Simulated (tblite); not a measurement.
C$_{6}$H$_{14}$AlP: geometry relaxation (part 1 of 4)

The run: geometry relaxation of C$_{6}$H$_{14}$AlP. Method and program: GFN2-xTB geometry optimisation, gas phase (tblite 0.8.0).

It belongs to a series of runs on one base structure; here: phosphine turned into its AlH3 adduct.

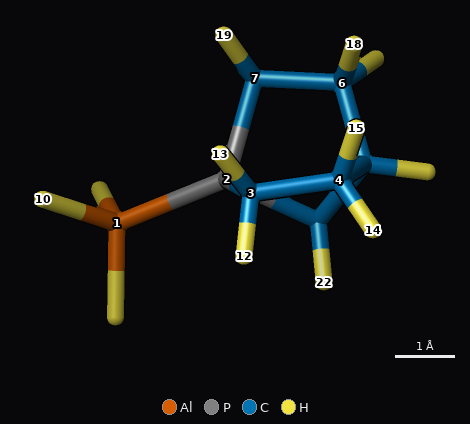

Fig. 1: The structure as given in the input (stick view, seen at a tilt; atoms are numbered from 1 in the order of the input). Sticks mark near contacts. Bond lengths as drawn: Al–H 1.60 to 1.61 Å, Al–P 2.17 Å, C–C 1.49 to 1.54 Å, C–H 1.09 to 1.12 Å and C–P 1.81 to 1.82 Å.

**The input**
```
{"job": {"kind": "relax", "xc": "GFN2-xTB", "basis": "xTB"}, "charge": 0, "multiplicity": 1}
Al     2.678600    -0.140300    -1.250600
P      0.752800    -0.047300    -0.260100
C      0.443900     1.217800     1.001500
C     -1.077100     1.212400     1.020400
C     -1.592700     0.226600     0.025400
C     -1.413300    -1.170300     0.528400
C      0.037600    -1.559800     0.447700
C     -0.722800     0.378400    -1.232000
H      2.837400    -1.499700    -2.093300
H      3.912300    -0.117700    -0.230800
H      2.910700     1.069700    -2.270200
H      0.713800     2.200300     0.558800
H      0.901500     1.021200     1.977100
H     -1.522200     2.184900     0.800800
H     -1.461900     0.893700     2.018300
H     -2.646800     0.372700    -0.247300
H     -2.074700    -1.902700     0.069500
H     -1.676800    -1.151800     1.617800
H      0.486900    -1.849900     1.416700
H      0.130100    -2.364500    -0.316000
H     -0.956900    -0.367700    -1.994100
H     -0.670900     1.413500    -1.588900
```

The first line tells a small driver script what to run in tblite; the rest is the geometry in Å.

Launch command:
```bash
OMP_NUM_THREADS=1 python <driver script> task.json out
```

**What the program printed**
```
step      E/eV     max force
  0    -640.99306    6.007
  1    -641.61886    3.506
  2    -642.07830    1.510
  3    -642.32795    0.618
  4    -642.38787    0.487
  5    -642.41051    0.334
  6    -642.42887    0.208
  7    -642.43754    0.139
  8    -642.44064    0.120
  9    -642.44295    0.099
 10    -642.44595    0.101
 11    -642.44921    0.132
 12    -642.45291    0.160
 13    -642.45687    0.127
 14    -642.46087    0.151
 15    -642.46454    0.119
 16    -642.46785    0.105
 17    -642.47093    0.118
 18    -642.47410    0.136
 19    -642.47740    0.148
 20    -642.48020    0.097
 21    -642.48198    0.085
 22    -642.48295    0.061
 23    -642.48359    0.073
 24    -642.48419    0.058
 25    -642.48478    0.061
 26    -642.48537    0.053
 27    -642.48593    0.058
 28    -642.48650    0.057
 29    -642.48708    0.055
 30    -642.48764    0.045
 31    -642.48811    0.050
 32    -642.48849    0.046
 33    -642.48876    0.029
 34    -642.48895    0.025
 35    -642.48909    0.028
 36    -642.48919    0.027
 37    -642.48927    0.020
 38    -642.48933    0.019
 39    -642.48937    0.018
 40    -642.48940    0.013
 41    -642.48942    0.009
```

**Trajectory as extended XYZ (Å, eV, eV/Å), 37 of the 42 frames kept, from step=0 to step=41**
```
22
Properties=species:S:1:pos:R:3:forces:R:3 step=0 energy=-640.99306
Al    2.6786   -0.1403   -1.2506    5.3450  -0.3820  -2.7150
P     0.7528   -0.0473   -0.2601   -0.1780  -0.1050   0.5520
C     0.4439    1.2178    1.0015   -0.4880   0.6620  -0.3910
C    -1.0771    1.2124    1.0204   -1.3540   0.3040   1.7510
C    -1.5927    0.2266    0.0254   -1.5670   0.0620  -1.8100
C    -1.4133   -1.1703    0.5284   -1.0690  -0.7160   2.2750
C     0.0376   -1.5598    0.4477    0.3660  -0.5450  -0.5110
C    -0.7228    0.3784   -1.2320    0.0400  -0.1540   0.7780
H     2.8374   -1.4997   -2.0933   -0.7520   0.0220   0.3290
H     3.9123   -0.1177   -0.2308   -0.6660   0.0770   0.4240
H     2.9107    1.0697   -2.2702   -0.7410   0.1190   0.3230
H     0.7138    2.2003    0.5588    0.5970  -0.5150   0.5230
H     0.9015    1.0212    1.9771    0.0570   0.2180  -0.3660
H    -1.5222    2.1849    0.8008    0.2200   0.1430   0.1530
H    -1.4619    0.8937    2.0183    0.1980   0.4570  -0.4100
H    -2.6468    0.3727   -0.2473   -0.0610   0.2550   0.3220
H    -2.0747   -1.9027    0.0695   -0.0130   0.0700  -0.2200
H    -1.6768   -1.1518    1.6178   -0.2250  -0.1950  -0.6660
H     0.4869   -1.8499    1.4167   -0.1190   0.0140  -0.6320
H     0.1301   -2.3645   -0.3160    0.4640   0.2460   0.5890
H    -0.9569   -0.3677   -1.9941    0.0640   0.3320  -0.0900
H    -0.6709    1.4135   -1.5889   -0.1170  -0.3690  -0.2080
22
Properties=species:S:1:pos:R:3:forces:R:3 step=1 energy=-641.61886
Al    2.7550   -0.1458   -1.2894    3.1110  -0.2580  -1.5950
P     0.7502   -0.0488   -0.2522    1.2490  -0.1000  -0.2620
C     0.4369    1.2273    0.9959   -0.7360   0.1170   0.1090
C    -1.0964    1.2167    1.0455   -0.6860   0.0640  -0.0530
C    -1.6151    0.2275   -0.0005   -0.3720  -0.1500   0.0930
C    -1.4286   -1.1805    0.5609   -0.3320  -0.1780   0.2160
C     0.0428   -1.5676    0.4404   -0.3150   0.0010   0.0250
C    -0.7223    0.3762   -1.2208   -0.0690  -0.1680   0.2990
H     2.8267   -1.4994   -2.0886   -0.5670  -0.1590   0.1410
H     3.9028   -0.1166   -0.2247   -0.3310   0.0670   0.4850
H     2.9001    1.0714   -2.2656   -0.5490   0.2610   0.1100
H     0.7223    2.1929    0.5663    0.5570  -0.1510   0.3080
H     0.9023    1.0243    1.9719   -0.0040   0.2280  -0.4380
H    -1.5191    2.1869    0.8030    0.0550   0.2960   0.2210
H    -1.4590    0.9002    2.0124   -0.1540   0.1780   0.3740
H    -2.6477    0.3764   -0.2427   -0.7970   0.3100   0.0100
H    -2.0749   -1.9017    0.0664   -0.0710  -0.0460  -0.0730
H    -1.6800   -1.1546    1.6083   -0.4480  -0.1630   0.3930
H     0.4852   -1.8497    1.4076    0.0050  -0.0500  -0.4640
H     0.1367   -2.3610   -0.3076    0.4170  -0.0620   0.2360
H    -0.9560   -0.3629   -1.9954    0.1240   0.3420  -0.0050
H    -0.6725    1.4082   -1.5919   -0.0860  -0.3780  -0.1300
22
Properties=species:S:1:pos:R:3:forces:R:3 step=2 energy=-642.07830
Al    2.8637   -0.1544   -1.3450    1.3270  -0.1210  -0.7110
P     0.7804   -0.0519   -0.2556    1.0370   0.0190  -0.4260
C     0.4157    1.2340    0.9963   -0.4450  -0.2810  -0.0270
C    -1.1214    1.2201    1.0543   -0.0790  -0.0870  -0.6210
C    -1.6335    0.2241   -0.0086   -0.0660  -0.1370   0.7430
C    -1.4431   -1.1891    0.5794    0.1010   0.1610  -0.6720
C     0.0371   -1.5707    0.4381   -0.3820   0.4090   0.0500
C    -0.7238    0.3711   -1.2089    0.1300  -0.1570   0.1550
H     2.8081   -1.5032   -2.0832   -0.3460  -0.4000  -0.0990
H     3.8906   -0.1145   -0.2101    0.0820   0.0530   0.5710
H     2.8821    1.0786   -2.2609   -0.3210   0.4250  -0.1410
H     0.7397    2.1861    0.5770    0.3670   0.0130   0.1890
H     0.9026    1.0313    1.9588   -0.0850   0.1590  -0.2770
H    -1.5164    2.1951    0.8094   -0.1240   0.3790   0.1820
H    -1.4618    0.9073    2.0194   -0.3170   0.0710   0.5880
H    -2.6680    0.3856   -0.2406   -0.6820   0.2120  -0.0730
H    -2.0767   -1.9024    0.0633   -0.1370  -0.1430  -0.0090
H    -1.6925   -1.1598    1.6143   -0.4940  -0.1600   0.7330
H     0.4846   -1.8508    1.3924    0.0960  -0.0970  -0.1550
H     0.1499   -2.3611   -0.2983    0.2910  -0.2050   0.0310
H    -0.9525   -0.3525   -1.9961    0.1140   0.1950  -0.0010
H    -0.6753    1.3966   -1.5963   -0.0670  -0.3100  -0.0290
22
Properties=species:S:1:pos:R:3:forces:R:3 step=3 energy=-642.32795
Al    2.9719   -0.1632   -1.4011    0.2310  -0.0050  -0.1510
P     0.8181   -0.0532   -0.2647    0.3430   0.0810  -0.3300
C     0.3931    1.2332    0.9935    0.1070  -0.3060  -0.2050
C    -1.1411    1.2209    1.0518    0.0740  -0.0640  -0.2540
C    -1.6516    0.2196   -0.0031    0.0510   0.0170   0.5300
C    -1.4524   -1.1924    0.5825    0.0180   0.2380  -0.2720
C     0.0271   -1.5645    0.4355   -0.0400   0.3480  -0.0610
C    -0.7207    0.3641   -1.1956    0.1280  -0.1200   0.0740
H     2.7875   -1.5150   -2.0817   -0.1590  -0.4930  -0.2370
H     3.8842   -0.1118   -0.1871    0.3180   0.0360   0.5290
H     2.8624    1.0932   -2.2609   -0.1290   0.4450  -0.2670
H     0.7595    2.1808    0.5892    0.1080  -0.0200   0.1270
H     0.9008    1.0394    1.9444   -0.1790   0.0430  -0.1170
H    -1.5173    2.2090    0.8175   -0.1740   0.2230   0.1330
H    -1.4699    0.9146    2.0350   -0.2410   0.1430   0.2330
H    -2.6939    0.3962   -0.2398   -0.2750   0.0710  -0.0560
H    -2.0811   -1.9060    0.0606   -0.1270  -0.1460   0.0150
H    -1.7115   -1.1671    1.6318   -0.3070  -0.1860   0.1930
H     0.4862   -1.8537    1.3787    0.0710  -0.0450   0.0000
H     0.1652   -2.3650   -0.2904    0.1280  -0.0990   0.0160
H    -0.9478   -0.3414   -1.9969    0.0970   0.0350   0.0300
H    -0.6789    1.3819   -1.6000   -0.0420  -0.1980   0.0700
22
Properties=species:S:1:pos:R:3:forces:R:3 step=5 energy=-642.41051
Al    3.0421   -0.1680   -1.4382   -0.2120   0.0230   0.1210
P     0.8436   -0.0512   -0.2802   -0.0970   0.0060  -0.1630
C     0.3883    1.2236    0.9821    0.1500  -0.0820  -0.1200
C    -1.1503    1.2225    1.0502    0.1290   0.0940   0.0780
C    -1.6630    0.2200    0.0104    0.0170   0.0770   0.0040
C    -1.4606   -1.1889    0.5831    0.0000   0.0050   0.0180
C     0.0251   -1.5515    0.4304    0.1000   0.0670  -0.0230
C    -0.7158    0.3560   -1.1843   -0.0520  -0.0340   0.0290
H     2.7706   -1.5404   -2.0904    0.0030  -0.2640  -0.1780
H     3.8932   -0.1090   -0.1547    0.2530   0.0140   0.2180
H     2.8472    1.1180   -2.2714    0.0200   0.2240  -0.1880
H     0.7731    2.1755    0.6011   -0.0190  -0.0200   0.0330
H     0.8921    1.0440    1.9332   -0.1340  -0.0970   0.0210
H    -1.5238    2.2222    0.8274   -0.0760  -0.0050   0.0880
H    -1.4820    0.9266    2.0470   -0.0820   0.1760  -0.0500
H    -2.7129    0.4037   -0.2401    0.0950  -0.0110   0.0090
H    -2.0871   -1.9119    0.0601   -0.0090  -0.0040   0.0420
H    -1.7325   -1.1795    1.6412   -0.1310  -0.1650  -0.1260
H     0.4887   -1.8555    1.3702    0.0150   0.0710  -0.0030
H     0.1776   -2.3681   -0.2837   -0.0030   0.0650   0.0440
H    -0.9415   -0.3354   -1.9957    0.0530  -0.0960   0.0540
H    -0.6824    1.3669   -1.5986   -0.0210  -0.0450   0.0930
22
Properties=species:S:1:pos:R:3:forces:R:3 step=6 energy=-642.42887
Al    3.0456   -0.1679   -1.4399   -0.1740   0.0060   0.1130
P     0.8453   -0.0502   -0.2889   -0.0850  -0.0370  -0.0750
C     0.3933    1.2182    0.9756    0.0100   0.0440   0.0050
C    -1.1470    1.2256    1.0513    0.0460   0.0620   0.0670
C    -1.6639    0.2227    0.0149    0.0210   0.0200  -0.0920
C    -1.4618   -1.1872    0.5822    0.0240  -0.0540   0.0720
C     0.0281   -1.5459    0.4288    0.0260  -0.0280   0.0100
C    -0.7160    0.3533   -1.1816   -0.1050  -0.0020  -0.0040
H     2.7677   -1.5545   -2.0983    0.0400  -0.1020  -0.1000
H     3.9039   -0.1080   -0.1410    0.1440   0.0060   0.0560
H     2.8451    1.1305   -2.2799    0.0470   0.0880  -0.0990
H     0.7747    2.1740    0.6043    0.0100  -0.0010  -0.0010
H     0.8858    1.0418    1.9318   -0.0670  -0.1350   0.0280
H    -1.5279    2.2246    0.8321   -0.0030  -0.0220   0.0550
H    -1.4874    0.9343    2.0480   -0.0040   0.1510  -0.0710
H    -2.7136    0.4046   -0.2401    0.1140   0.0040   0.0290
H    -2.0888   -1.9135    0.0616    0.0320   0.0380   0.0070
H    -1.7407   -1.1871    1.6395   -0.0750  -0.1290  -0.1310
H     0.4898   -1.8538    1.3690    0.0160   0.1070  -0.0120
H     0.1797   -2.3670   -0.2813   -0.0130   0.0790   0.0370
H    -0.9385   -0.3375   -1.9938    0.0190  -0.1100   0.0500
H    -0.6837    1.3625   -1.5951   -0.0220   0.0160   0.0560
22
Properties=species:S:1:pos:R:3:forces:R:3 step=7 energy=-642.43754
Al    3.0366   -0.1672   -1.4349   -0.0520  -0.0090   0.0490
P     0.8429   -0.0503   -0.2946   -0.0410  -0.0310   0.0010
C     0.3973    1.2159    0.9727   -0.0750   0.0830   0.0620
C    -1.1429    1.2281    1.0522   -0.0320   0.0170   0.0060
C    -1.6624    0.2245    0.0163    0.0140  -0.0310  -0.0650
C    -1.4610   -1.1868    0.5817    0.0240  -0.0530   0.0500
C     0.0304   -1.5435    0.4285   -0.0320  -0.0450   0.0250
C    -0.7182    0.3522   -1.1812   -0.0840   0.0060  -0.0230
H     2.7682   -1.5633   -2.1045    0.0420   0.0020  -0.0370
H     3.9129   -0.1075   -0.1340    0.0540   0.0020  -0.0310
H     2.8462    1.1380   -2.2865    0.0420   0.0010  -0.0290
H     0.7746    2.1737    0.6052    0.0480   0.0110  -0.0050
H     0.8813    1.0376    1.9325   -0.0200  -0.1370   0.0120
H    -1.5302    2.2249    0.8351    0.0380   0.0030   0.0230
H    -1.4900    0.9406    2.0469    0.0310   0.1110  -0.0350
H    -2.7106    0.4045   -0.2398    0.0650   0.0230   0.0340
H    -2.0888   -1.9134    0.0627    0.0450   0.0440  -0.0340
H    -1.7456   -1.1931    1.6357   -0.0530  -0.0960  -0.0660
H     0.4908   -1.8507    1.3691    0.0290   0.1110  -0.0080
H     0.1796   -2.3649   -0.2801   -0.0010   0.0480   0.0200
H    -0.9369   -0.3413   -1.9917   -0.0090  -0.0950   0.0370
H    -0.6847    1.3614   -1.5920   -0.0300   0.0370   0.0170
22
Properties=species:S:1:pos:R:3:forces:R:3 step=8 energy=-642.44064
Al    3.0294   -0.1668   -1.4306    0.0310  -0.0130  -0.0020
P     0.8406   -0.0507   -0.2966   -0.0260  -0.0010   0.0400
C     0.3980    1.2163    0.9727   -0.0740   0.0570   0.0510
C    -1.1414    1.2292    1.0522   -0.0530   0.0000  -0.0300
C    -1.6610    0.2247    0.0161    0.0000  -0.0400  -0.0100
C    -1.4599   -1.1873    0.5817    0.0060  -0.0300   0.0130
C     0.0307   -1.5433    0.4289   -0.0380  -0.0210   0.0220
C    -0.7205    0.3520   -1.1819   -0.0380   0.0000  -0.0250
H     2.7697   -1.5663   -2.1076    0.0330   0.0400  -0.0080
H     3.9175   -0.1074   -0.1325    0.0130   0.0010  -0.0570
H     2.8479    1.1405   -2.2895    0.0310  -0.0340   0.0050
H     0.7749    2.1740    0.6051    0.0600   0.0090   0.0080
H     0.8793    1.0334    1.9332   -0.0080  -0.1200  -0.0030
H    -1.5304    2.2248    0.8364    0.0410   0.0290  -0.0010
H    -1.4903    0.9448    2.0457    0.0290   0.0790   0.0030
H    -2.7079    0.4047   -0.2391    0.0150   0.0290   0.0300
H    -2.0879   -1.9126    0.0625    0.0390   0.0270  -0.0610
H    -1.7480   -1.1969    1.6331   -0.0500  -0.0770  -0.0100
H     0.4917   -1.8475    1.3694    0.0390   0.0970   0.0050
H     0.1792   -2.3633   -0.2796    0.0100   0.0130   0.0070
H    -0.9365   -0.3447   -1.9903   -0.0220  -0.0740   0.0270
H    -0.6855    1.3620   -1.5904   -0.0380   0.0270  -0.0030
22
Properties=species:S:1:pos:R:3:forces:R:3 step=9 energy=-642.44295
Al    3.0259   -0.1668   -1.4282    0.0710  -0.0100  -0.0330
P     0.8388   -0.0510   -0.2971   -0.0200   0.0310   0.0530
C     0.3969    1.2176    0.9737   -0.0370   0.0130   0.0200
C    -1.1415    1.2299    1.0517   -0.0420   0.0020  -0.0360
C    -1.6603    0.2240    0.0159   -0.0140  -0.0230   0.0320
C    -1.4592   -1.1882    0.5820   -0.0170  -0.0060  -0.0130
C     0.0302   -1.5435    0.4296   -0.0190   0.0100   0.0140
C    -0.7226    0.3518   -1.1827    0.0040  -0.0080  -0.0160
H     2.7712   -1.5676   -2.1098    0.0280   0.0580   0.0070
H     3.9207   -0.1072   -0.1324   -0.0080   0.0000  -0.0660
H     2.8495    1.1416   -2.2914    0.0250  -0.0530   0.0240
H     0.7765    2.1743    0.6054    0.0550   0.0010   0.0280
H     0.8778    1.0283    1.9336   -0.0100  -0.0970  -0.0140
H    -1.5297    2.2255    0.8373    0.0290   0.0450  -0.0250
H    -1.4901    0.9490    2.0451    0.0150   0.0500   0.0290
H    -2.7060    0.4055   -0.2381   -0.0240   0.0240   0.0230
H    -2.0866   -1.9116    0.0611    0.0260   0.0050  -0.0800
H    -1.7507   -1.2010    1.6314   -0.0470  -0.0610   0.0240
H     0.4931   -1.8436    1.3697    0.0430   0.0780   0.0210
H     0.1793   -2.3621   -0.2791    0.0160  -0.0140   0.0020
H    -0.9368   -0.3484   -1.9888   -0.0290  -0.0510   0.0200
H    -0.6868    1.3628   -1.5895   -0.0450   0.0070  -0.0150
22
Properties=species:S:1:pos:R:3:forces:R:3 step=10 energy=-642.44595
Al    3.0257   -0.1673   -1.4273    0.0790  -0.0010  -0.0530
P     0.8366   -0.0506   -0.2969   -0.0090   0.0600   0.0400
C     0.3945    1.2195    0.9751    0.0290  -0.0450  -0.0220
C    -1.1430    1.2311    1.0504   -0.0060   0.0190  -0.0160
C    -1.6601    0.2228    0.0162   -0.0300   0.0150   0.0660
C    -1.4590   -1.1896    0.5824   -0.0440   0.0190  -0.0320
C     0.0292   -1.5433    0.4307    0.0170   0.0440   0.0040
C    -0.7251    0.3512   -1.1837    0.0380  -0.0170   0.0060
H     2.7732   -1.5683   -2.1125    0.0250   0.0680   0.0190
H     3.9246   -0.1070   -0.1332   -0.0200  -0.0020  -0.0700
H     2.8516    1.1421   -2.2933    0.0220  -0.0690   0.0390
H     0.7801    2.1746    0.6067    0.0350  -0.0140   0.0580
H     0.8755    1.0197    1.9333   -0.0190  -0.0610  -0.0210
H    -1.5283    2.2276    0.8380    0.0070   0.0530  -0.0590
H    -1.4896    0.9559    2.0453   -0.0070   0.0140   0.0460
H    -2.7047    0.4071   -0.2362   -0.0630   0.0090   0.0130
H    -2.0845   -1.9103    0.0575    0.0070  -0.0230  -0.0980
H    -1.7557   -1.2079    1.6298   -0.0370  -0.0400   0.0430
H     0.4959   -1.8367    1.3702    0.0400   0.0500   0.0390
H     0.1800   -2.3609   -0.2780    0.0190  -0.0340   0.0070
H    -0.9376   -0.3539   -1.9865   -0.0310  -0.0170   0.0150
H    -0.6897    1.3635   -1.5887   -0.0520  -0.0270  -0.0270
22
Properties=species:S:1:pos:R:3:forces:R:3 step=11 energy=-642.44921
Al    3.0297   -0.1681   -1.4286    0.0470   0.0100  -0.0490
P     0.8348   -0.0491   -0.2962    0.0080   0.0640  -0.0030
C     0.3918    1.2210    0.9763    0.0860  -0.0880  -0.0490
C    -1.1453    1.2331    1.0491    0.0390   0.0410   0.0200
C    -1.6611    0.2216    0.0175   -0.0400   0.0570   0.0750
C    -1.4600   -1.1911    0.5829   -0.0550   0.0310  -0.0380
C     0.0282   -1.5424    0.4320    0.0500   0.0650  -0.0010
C    -0.7276    0.3501   -1.1844    0.0410  -0.0200   0.0340
H     2.7757   -1.5680   -2.1152    0.0270   0.0670   0.0240
H     3.9285   -0.1067   -0.1351   -0.0190  -0.0050  -0.0680
H     2.8541    1.1417   -2.2947    0.0240  -0.0740   0.0430
H     0.7854    2.1743    0.6097    0.0080  -0.0280   0.0870
H     0.8724    1.0088    1.9324   -0.0260  -0.0250  -0.0170
H    -1.5266    2.2313    0.8378   -0.0130   0.0440  -0.0880
H    -1.4893    0.9644    2.0464   -0.0250  -0.0140   0.0440
H    -2.7048    0.4095   -0.2338   -0.0840  -0.0100   0.0050
H    -2.0820   -1.9093    0.0512   -0.0050  -0.0380  -0.1020
H    -1.7625   -1.2168    1.6288   -0.0210  -0.0180   0.0320
H     0.4998   -1.8279    1.3712    0.0250   0.0230   0.0490
H     0.1816   -2.3600   -0.2764    0.0190  -0.0360   0.0250
H    -0.9390   -0.3604   -1.9835   -0.0290   0.0190   0.0150
H    -0.6941    1.3634   -1.5884   -0.0550  -0.0620  -0.0380
22
Properties=species:S:1:pos:R:3:forces:R:3 step=13 energy=-642.45687
Al    3.0439   -0.1695   -1.4356   -0.0600   0.0220   0.0020
P     0.8323   -0.0432   -0.2966    0.0370  -0.0100  -0.1200
C     0.3893    1.2200    0.9770    0.0910  -0.0850  -0.0240
C    -1.1487    1.2408    1.0483    0.0840   0.0440   0.0610
C    -1.6663    0.2224    0.0238   -0.0280   0.0740   0.0330
C    -1.4655   -1.1938    0.5828   -0.0060   0.0220  -0.0300
C     0.0284   -1.5367    0.4352    0.0490   0.0520   0.0090
C    -0.7329    0.3461   -1.1830   -0.0410   0.0000   0.0680
H     2.7830   -1.5636   -2.1204    0.0300   0.0270   0.0100
H     3.9372   -0.1063   -0.1433    0.0060  -0.0100  -0.0420
H     2.8614    1.1368   -2.2959    0.0310  -0.0340   0.0140
H     0.7991    2.1718    0.6232   -0.0280  -0.0290   0.1180
H     0.8633    0.9807    1.9292   -0.0070   0.0260   0.0250
H    -1.5228    2.2424    0.8320   -0.0120  -0.0220  -0.1060
H    -1.4902    0.9849    2.0513   -0.0330  -0.0330  -0.0070
H    -2.7104    0.4145   -0.2271   -0.0570  -0.0370   0.0070
H    -2.0758   -1.9084    0.0300    0.0100  -0.0030  -0.0540
H    -1.7807   -1.2398    1.6270    0.0210   0.0200  -0.0550
H     0.5104   -1.8047    1.3757   -0.0330  -0.0120   0.0290
H     0.1870   -2.3592   -0.2695    0.0140   0.0060   0.0890
H    -0.9440   -0.3745   -1.9747   -0.0230   0.0700   0.0300
H    -0.7084    1.3588   -1.5904   -0.0450  -0.0900  -0.0560
```

Timing: the GFN2-xTB geometry optimisation behind this (22 atoms in its input) took 0.39 s of wall time on one thread of Arm Neoverse V1, with a peak memory of 0.17 GiB. The host was shared with other jobs, which can slow a run.
